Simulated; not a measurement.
# Zn in Cu(100), 2x2: scattering by a point defect, part 2 of 3

How strong a scatterer is Zn in Cu(100), 2x2, and does relaxation matter?

unnamed code; plane-wave DFT, PBE, PAW files; ballistic transport by layer matching (Landauer), zero bias; PAW set soft_1 (the session's first sound run).

So far, resistivity per at.% scaled from this dense plane, with the factor 3/4 for isotropic scattering (µΩ cm): step 3 (resistance at ideal sites) 0.555.

### Step 4. Relaxing the neighbours

The neighbours of the defect are let go while the lead's layers stay on their sites, since a lead must repeat to 0.01 Å.

This step: plane-wave DFT, PBE, PAW files; relaxation with the lead's layers held; PAW set soft_1.

The input, input.yaml:

```yaml
crystal:
  lattice:
    - [5.1123254594, 0.0, 0.0]
    - [0.0, 5.1123254594, 0.0]
    - [0.0, 0.0, 25.30472]
  atoms:
    - { symbol: Cu, position: [0.0, 0.0, 0.0357142857] }
    - { symbol: Cu, position: [0.0, 0.5, 0.0357142857] }
    - { symbol: Cu, position: [0.5, 0.0, 0.0357142857] }
    - { symbol: Cu, position: [0.5, 0.5, 0.0357142857] }
    - { symbol: Cu, position: [0.25, 0.25, 0.1071428571] }
    - { symbol: Cu, position: [0.25, 0.75, 0.1071428571] }
    - { symbol: Cu, position: [0.75, 0.25, 0.1071428571] }
    - { symbol: Cu, position: [0.75, 0.75, 0.1071428571] }
    - { symbol: Cu, position: [0.0, 0.0, 0.1785714286] }
    - { symbol: Cu, position: [0.0, 0.5, 0.1785714286] }
    - { symbol: Cu, position: [0.5, 0.0, 0.1785714286] }
    - { symbol: Cu, position: [0.5, 0.5, 0.1785714286] }
    - { symbol: Cu, position: [0.25, 0.25, 0.25] }
    - { symbol: Cu, position: [0.25, 0.75, 0.25] }
    - { symbol: Cu, position: [0.75, 0.25, 0.25] }
    - { symbol: Cu, position: [0.75, 0.75, 0.25] }
    - { symbol: Cu, position: [0.0, 0.0, 0.3214285714] }
    - { symbol: Cu, position: [0.0, 0.5, 0.3214285714] }
    - { symbol: Cu, position: [0.5, 0.0, 0.3214285714] }
    - { symbol: Cu, position: [0.5, 0.5, 0.3214285714] }
    - { symbol: Cu, position: [0.25, 0.25, 0.3928571429] }
    - { symbol: Cu, position: [0.25, 0.75, 0.3928571429] }
    - { symbol: Cu, position: [0.75, 0.25, 0.3928571429] }
    - { symbol: Cu, position: [0.75, 0.75, 0.3928571429] }
    - { symbol: Cu, position: [0.0, 0.0, 0.4642857143] }
    - { symbol: Cu, position: [0.0, 0.5, 0.4642857143] }
    - { symbol: Cu, position: [0.5, 0.0, 0.4642857143] }
    - { symbol: Cu, position: [0.5, 0.5, 0.4642857143] }
    - { symbol: Zn, position: [0.25, 0.25, 0.5357142857] }
    - { symbol: Cu, position: [0.25, 0.75, 0.5357142857] }
    - { symbol: Cu, position: [0.75, 0.25, 0.5357142857] }
    - { symbol: Cu, position: [0.75, 0.75, 0.5357142857] }
    - { symbol: Cu, position: [0.0, 0.0, 0.6071428571] }
    - { symbol: Cu, position: [0.0, 0.5, 0.6071428571] }
    - { symbol: Cu, position: [0.5, 0.0, 0.6071428571] }
    - { symbol: Cu, position: [0.5, 0.5, 0.6071428571] }
    - { symbol: Cu, position: [0.25, 0.25, 0.6785714286] }
    - { symbol: Cu, position: [0.25, 0.75, 0.6785714286] }
    - { symbol: Cu, position: [0.75, 0.25, 0.6785714286] }
    - { symbol: Cu, position: [0.75, 0.75, 0.6785714286] }
    - { symbol: Cu, position: [0.0, 0.0, 0.75] }
    - { symbol: Cu, position: [0.0, 0.5, 0.75] }
    - { symbol: Cu, position: [0.5, 0.0, 0.75] }
    - { symbol: Cu, position: [0.5, 0.5, 0.75] }
    - { symbol: Cu, position: [0.25, 0.25, 0.8214285714] }
    - { symbol: Cu, position: [0.25, 0.75, 0.8214285714] }
    - { symbol: Cu, position: [0.75, 0.25, 0.8214285714] }
    - { symbol: Cu, position: [0.75, 0.75, 0.8214285714] }
    - { symbol: Cu, position: [0.0, 0.0, 0.8928571429] }
    - { symbol: Cu, position: [0.0, 0.5, 0.8928571429] }
    - { symbol: Cu, position: [0.5, 0.0, 0.8928571429] }
    - { symbol: Cu, position: [0.5, 0.5, 0.8928571429] }
    - { symbol: Cu, position: [0.25, 0.25, 0.9642857143] }
    - { symbol: Cu, position: [0.25, 0.75, 0.9642857143] }
    - { symbol: Cu, position: [0.75, 0.25, 0.9642857143] }
    - { symbol: Cu, position: [0.75, 0.75, 0.9642857143] }
kpoints:
  mp_grid: { grid: [4, 4, 1] }
hamiltonian:
  xc: pbe
  pseudopotentials: { kind: paw, paw: { folder: soft_1 } }
scf:
  occupations: { method: fermi_dirac, width: 0.1 }
relax:
  f_tol: 0.03
  max_steps: 40
  constraints:
    - { sites: [0, 1, 2, 3, 4, 5, 6, 7, 8, 9, 10, 11, 12, 13, 14, 15, 40, 41, 42, 43, 44, 45, 46, 47, 48, 49, 50, 51, 52, 53, 54, 55] }
```

The run is started by

```
> dft run input.yaml --threads 4 --pin off --max-ram 15360MiB --backend cpu --events-out ev --progress --plain --runs-dir out
```

Numbers of over 12 decimals in the logs are rounded to 6 here.

Output:

```text
Warning: crystal.symmetry: narrowed to the stabiliser of the relax constraints — unitary ops 16 → 8; lowered at sites 16, 17, 18, 19, 40, 41, 42, 43 (the operations that carried what is held of a site onto what its image site leaves free; the constrained walk keeps no symmetry that its constraints do not admit)
[...]
Crystal: 56 atoms, lattice volume = 661.361 Å³
Basis set: ecut = 420 eV, 12885 PW (Γ), exchange–correlation on 72×72×360 points (8 copies of the dense FFT grid, shifted against one another)
Bands: 635, of which v1, the nominal top of the filled ones, is band 529 counted from 1 (528 counted from 0)
Symmetry: 8 space group operations
k-points: 6 of 16
[...]
SCF iter   1: F=—  HF=-367764.284569 eV  |F-HF|=—  |Δ(HF+E_count)|=         —  Δρ=2.92e-1  dr2=1.20e3  ethr=3.10e-3  ⟨swp⟩=5.0  Hψ=13494  notcnv=0  defer=22
[...]
SCF iter  14: F=-367704.149754 eV  HF=-367704.149758 eV  |F-HF|=3.55e-6  |Δ(HF+E_count)|=   1.08e-6  Δρ=1.72e-5  dr2=3.79e-6  ethr=2.13e-9  ⟨swp⟩=2.0  Hψ=7031  notcnv=0
SCF 1 converged in 14 iterations: F = -367704.149754 eV  dr2 = 3.79e-6
[...]
relax step   1: F+E_penalty+E_count = -367704.14975415 eV  Δ(F+E_penalty+E_count) = +0.000e0 eV  max|allowed force component| = 9.195e-2 eV/Å  Δτ_max = 0.0000 Å  (14 SCF iters, dr2 threshold 2.25e-5 eV, accepted)
[...]
iter 1 solved again at ethr=2.08e-7 eV; its pass at ethr=3.10e-3 eV (dr2=2.20e-3 eV) is discarded
[...]
SCF iter   8: F=-367704.155371 eV  HF=-367704.155371 eV  |F-HF|=3.49e-8  |Δ(HF+E_count)|=   2.91e-8  Δρ=1.55e-6  dr2=3.95e-8  ethr=9.46e-12  ⟨swp⟩=1.8  Hψ=9858  notcnv=0
SCF 2 converged in 8 iterations: F = -367704.155371 eV  dr2 = 3.95e-8
relax step   2: F+E_penalty+E_count = -367704.15537081 eV  Δ(F+E_penalty+E_count) = -5.617e-3 eV  max|allowed force component| = 5.566e-2 eV/Å  Δτ_max = 0.0089 Å  (8 SCF iters, accepted)
SCF iter   1: F=—  HF=-367704.160389 eV  |F-HF|=—  |Δ(HF+E_count)|=         —  Δρ=1.26e-3  dr2=5.14e-3  ethr=4.99e-6  ⟨swp⟩=4.8  Hψ=8215  notcnv=0  defer=471
[...]
SCF iter   9: F=-367704.158743 eV  HF=-367704.158743 eV  |F-HF|=8.08e-8  |Δ(HF+E_count)|=   1.12e-8  Δρ=7.06e-7  dr2=8.12e-8  ethr=9.46e-12  ⟨swp⟩=2.0  Hψ=9040  notcnv=0
SCF 3 converged in 9 iterations: F = -367704.158743 eV  dr2 = 8.12e-8
relax step   3: F+E_penalty+E_count = -367704.15874307 eV  Δ(F+E_penalty+E_count) = -3.372e-3 eV  max|allowed force component| = 4.176e-3 eV/Å  Δτ_max = 0.0137 Å  (9 SCF iters, accepted)
SCF converged after 9 iterations
Free energy (F): -367704.158743 eV
[...]
Internal energy: -367703.409534 eV  (E = F + TS)
E sigma→0 (E₀):  -367703.784139 eV
Entropy (-TS):   -0.749209 eV (-13.379 meV/atom)
Fermi energy:    16.368375 eV
[...]
--- Forces (eV/Å), atoms counted from 1 ---
  atom   1  Cu    -0.00082264    -0.00082264    -0.00006653
  atom   2  Cu    -0.00082264     0.00082264    -0.00006653
  atom   3  Cu     0.00082264    -0.00082264    -0.00006653
  atom   4  Cu     0.00082264     0.00082264    -0.00006653
  atom   5  Cu    -0.00000000     0.00000000    -0.00216649
  atom   6  Cu     0.00000000     0.00000000     0.00220796
  atom   7  Cu     0.00000000     0.00000000     0.00220796
  atom   8  Cu    -0.00000000     0.00000000     0.00035023
  atom   9  Cu     0.00014428     0.00014428     0.00049028
  atom  10  Cu     0.00014428    -0.00014428     0.00049028
  atom  11  Cu    -0.00014428     0.00014428     0.00049028
  atom  12  Cu    -0.00014428    -0.00014428     0.00049028
  atom  13  Cu     0.00000000     0.00000000    -0.03444215
  atom  14  Cu     0.00000000     0.00000000    -0.02207046
  atom  15  Cu     0.00000000     0.00000000    -0.02207046
  atom  16  Cu     0.00000000     0.00000000    -0.03107911
  atom  17  Cu     0.00049245     0.00049245     0.00001602
  atom  18  Cu     0.00049245    -0.00049245     0.00001602
  atom  19  Cu    -0.00049245     0.00049245     0.00001602
  atom  20  Cu    -0.00049245    -0.00049245     0.00001602
  atom  21  Cu     0.00000000     0.00000000     0.00065346
  atom  22  Cu     0.00000000     0.00000000     0.00060635
  atom  23  Cu     0.00000000     0.00000000     0.00060635
  atom  24  Cu     0.00000000     0.00000000    -0.00417648
  atom  25  Cu     0.00003630     0.00003630     0.00003293
  atom  26  Cu     0.00003630    -0.00003630     0.00003293
  atom  27  Cu    -0.00003630     0.00003630     0.00003293
  atom  28  Cu    -0.00003630    -0.00003630     0.00003293
  atom  29  Zn     0.00000000     0.00000000    -0.00009661
  atom  30  Cu     0.00000000     0.00000000     0.00005951
  atom  31  Cu    -0.00000000     0.00000000     0.00005951
  atom  32  Cu    -0.00000000     0.00000000     0.00012771
  atom  33  Cu     0.00011847     0.00011847     0.00006032
  atom  34  Cu     0.00011847    -0.00011847     0.00006032
  atom  35  Cu    -0.00011847     0.00011847     0.00006032
  atom  36  Cu    -0.00011847    -0.00011847     0.00006032
  atom  37  Cu     0.00000000     0.00000000    -0.00024285
  atom  38  Cu     0.00000000     0.00000000    -0.00083459
  atom  39  Cu    -0.00000000     0.00000000    -0.00083459
  atom  40  Cu    -0.00000000     0.00000000     0.00331417
[...]
atom  45  Cu     0.00000000     0.00000000     0.00297841
  atom  46  Cu     0.00000000     0.00000000    -0.00692227
  atom  47  Cu     0.00000000     0.00000000    -0.00692227
  atom  48  Cu     0.00000000     0.00000000     0.00456620
  atom  49  Cu     0.00015924     0.00015924    -0.00178065
  atom  50  Cu     0.00015924    -0.00015924    -0.00178065
  atom  51  Cu    -0.00015924     0.00015924    -0.00178065
  atom  52  Cu    -0.00015924    -0.00015924    -0.00178065
  atom  53  Cu     0.00000000     0.00000000     0.00222207
  atom  54  Cu     0.00000000     0.00000000    -0.00215663
  atom  55  Cu     0.00000000     0.00000000    -0.00215663
  atom  56  Cu     0.00000000     0.00000000    -0.00032814
  max |Σ_I F_I| component: 2.93e-5 eV/Å
--- Relaxed structure (3 steps of the walk, 3 accepted, 0 SCFs on fresh bases) ---
  F+E_penalty+E_count = -367704.15874307 eV   max|allowed force component| = 4.176e-3 eV/Å
  atoms:
    - { symbol: Cu, position: [0.0, 0.0, 0.035714] }
    - { symbol: Cu, position: [0.0, 0.500000, 0.035714] }
    - { symbol: Cu, position: [0.500000, 0.0, 0.035714] }
    - { symbol: Cu, position: [0.500000, 0.500000, 0.035714] }
    - { symbol: Cu, position: [0.250000, 0.250000, 0.107143] }
    - { symbol: Cu, position: [0.250000, 0.750000, 0.107143] }
    - { symbol: Cu, position: [0.750000, 0.250000, 0.107143] }
    - { symbol: Cu, position: [0.750000, 0.750000, 0.107143] }
    - { symbol: Cu, position: [0.0, 0.0, 0.178571] }
    - { symbol: Cu, position: [0.0, 0.500000, 0.178571] }
    - { symbol: Cu, position: [0.500000, 0.0, 0.178571] }
    - { symbol: Cu, position: [0.500000, 0.500000, 0.178571] }
    - { symbol: Cu, position: [0.250000, 0.250000, 0.250000] }
    - { symbol: Cu, position: [0.250000, 0.750000, 0.250000] }
    - { symbol: Cu, position: [0.750000, 0.250000, 0.250000] }
    - { symbol: Cu, position: [0.750000, 0.750000, 0.250000] }
    - { symbol: Cu, position: [8.846461394612504e-5, 8.846461394612503e-5, 0.321118] }
    - { symbol: Cu, position: [8.846461394612503e-5, 0.499912, 0.321118] }
    - { symbol: Cu, position: [0.499912, 8.846461394612504e-5, 0.321118] }
    - { symbol: Cu, position: [0.499912, 0.499912, 0.321118] }
    - { symbol: Cu, position: [0.250000, 0.250000, 0.392187] }
    - { symbol: Cu, position: [0.250000, 0.750000, 0.392333] }
    - { symbol: Cu, position: [0.750000, 0.250000, 0.392333] }
    - { symbol: Cu, position: [0.750000, 0.750000, 0.392031] }
    - { symbol: Cu, position: [-0.000846986, -0.000846986, 0.463429] }
    - { symbol: Cu, position: [-0.000846986, 0.500847, 0.463429] }
    - { symbol: Cu, position: [0.500847, -0.000846986, 0.463429] }
    - { symbol: Cu, position: [0.500847, 0.500847, 0.463429] }
    - { symbol: Zn, position: [0.250000, 0.250000, 0.535563] }
    - { symbol: Cu, position: [0.250000, 0.750000, 0.535564] }
    - { symbol: Cu, position: [0.750000, 0.250000, 0.535564] }
    - { symbol: Cu, position: [0.750000, 0.750000, 0.535565] }
    - { symbol: Cu, position: [-0.000839136, -0.000839136, 0.607700] }
    - { symbol: Cu, position: [-0.000839136, 0.500839, 0.607700] }
    - { symbol: Cu, position: [0.500839, -0.000839136, 0.607700] }
    - { symbol: Cu, position: [0.500839, 0.500839, 0.607700] }
    - { symbol: Cu, position: [0.250000, 0.250000, 0.678956] }
    - { symbol: Cu, position: [0.250000, 0.750000, 0.678798] }
    - { symbol: Cu, position: [0.750000, 0.250000, 0.678798] }
    - { symbol: Cu, position: [0.750000, 0.750000, 0.679087] }
    - { symbol: Cu, position: [0.0, 0.0, 0.750000] }
[...]
- { symbol: Cu, position: [0.250000, 0.250000, 0.821429] }
    - { symbol: Cu, position: [0.250000, 0.750000, 0.821429] }
    - { symbol: Cu, position: [0.750000, 0.250000, 0.821429] }
    - { symbol: Cu, position: [0.750000, 0.750000, 0.821429] }
    - { symbol: Cu, position: [0.0, 0.0, 0.892857] }
    - { symbol: Cu, position: [0.0, 0.500000, 0.892857] }
    - { symbol: Cu, position: [0.500000, 0.0, 0.892857] }
    - { symbol: Cu, position: [0.500000, 0.500000, 0.892857] }
    - { symbol: Cu, position: [0.250000, 0.250000, 0.964286] }
    - { symbol: Cu, position: [0.250000, 0.750000, 0.964286] }
    - { symbol: Cu, position: [0.750000, 0.250000, 0.964286] }
    - { symbol: Cu, position: [0.750000, 0.750000, 0.964286] }
```

Wall time 3.1 min (4 threads of Intel Xeon Platinum 8375C at 2.90GHz (Ice Lake), shared host); peak memory 6.7 GiB.

Step by step:

```csv
step,energy less that of the first step (eV),largest force component (eV/Å)
1,0.0000,0.0919
2,-0.0056,0.0557
3,-0.0090,0.0042
```

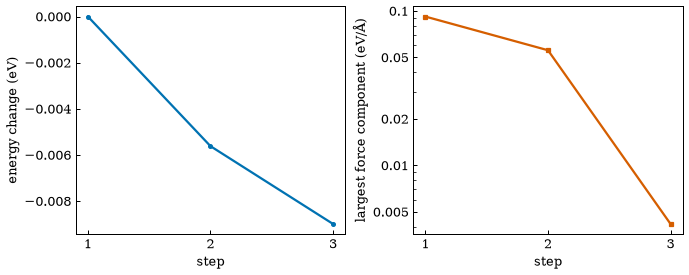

Energy and largest force along the relaxation.

The atoms that moved most (Å):

```csv
atom,dx,dy,dz,length
Cu25,-0.004,-0.004,-0.022,0.023
Cu26,-0.004,0.004,-0.022,0.023
Cu27,0.004,-0.004,-0.022,0.023
Cu28,0.004,0.004,-0.022,0.023
Cu24,0.000,0.000,-0.021,0.021
Cu21,0.000,0.000,-0.017,0.017
Cu33,-0.004,-0.004,0.014,0.015
Cu34,-0.004,0.004,0.014,0.015
```

This step gave:

```
free energy             : -367704.1587 eV
energy at zero smearing : -367703.7841 eV
```

The largest force component on a free atom ends at 0.0042 eV/Å, under the tolerance of 0.03, after 3 steps.

(Continued in part 3 of 3.)

[Logs are printed without paths, hosts, clocks, repeated set-up lines and the standing remarks that a program may print on its own settings, such as how far it seeks lower states.]

[Hosts, paths, dates, database ids (printed as entryN), source tags and the programs' standing remarks are cut or masked in the printed files.]
